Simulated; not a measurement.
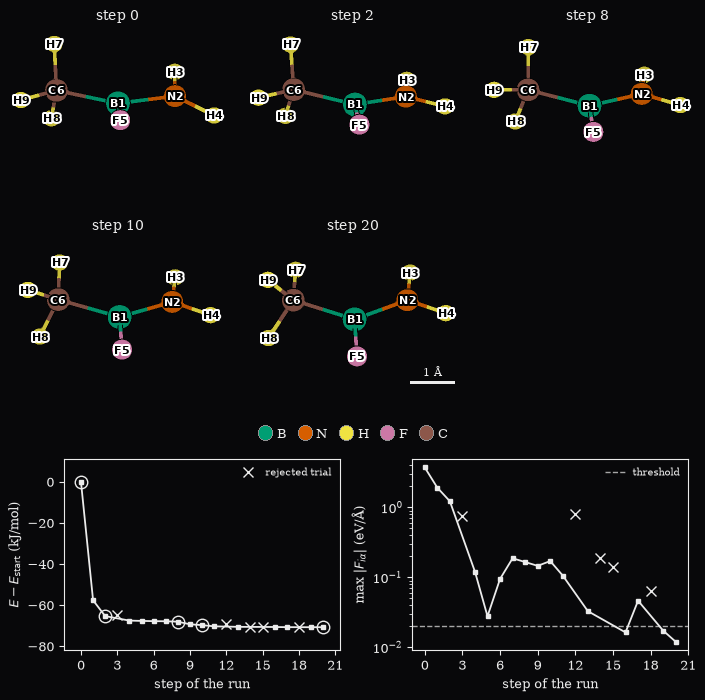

Frames of a relaxation of CH₅BFN, marked on the history of the run. The picture is a ball-and-stick view, seen from a free direction.

The run prepares the start of a later molecular dynamics calculation, from a guessed geometry.

Theory: RKS BHLYP-D4/6-31G* in the program. Set-up: no spin polarisation; force threshold 0.02 eV/Å; at most 40 steps.

> Describe the path.

After 15 accepted moves (20 points after the start) the energy has fallen by 70.6 kJ/mol. Largest force component: 3.7 eV/Å at the start, 0.012 eV/Å at the end. The line search rejected the trial steps at points 3, 12, 14, 15, 18 of the run, counted from 0. The forces were under the threshold at step 16 (counted from 0), but the run went on from there. The largest move after the best rigid fit is that of H9, 0.75 Å. Largest moves by element: H 0.75 Å, F 0.72 Å, B 0.22 Å, N 0.19 Å, C 0.05 Å. Some distances before and after: B1–N2 1.550 → 1.394 Å, N2–H3 1.060 → 1.000 Å, B1–C6 1.600 → 1.569 Å, C6–H7 1.110 → 1.087 Å. Among the angles between lasting bonds that change: H3–N2–H4 120.0° → 114.4°, B1–C6–H7 109.5° → 113.7°, N2–B1–C6 120.0° → 124.0°. Among other motions, groups turn about B1–C6 by about 60°. From step 0 to 2: H4 moves most (0.25 Å), energy −65.2 kJ/mol. From step 2 to 8: H8 moves most (0.21 Å), energy −2.71 kJ/mol. From step 8 to 10: H8 moves most (0.26 Å), energy −1.67 kJ/mol. From step 10 to 20: H atoms move most (0.25 Å), energy −1.02 kJ/mol.

Time and hardware: the BHLYP-D4/6-31G* relaxation behind this (9 atoms in its input) took 20 s on one thread of AMD EPYC 9R45 (Zen 5), with a peak memory of 0.18 GiB. The command was `dft run input.yaml --threads 1 --pin off --max-ram 2048MiB --backend cpu --events-out ev --progress --plain --runs-dir out`. The host was shared, and the program was a development build.
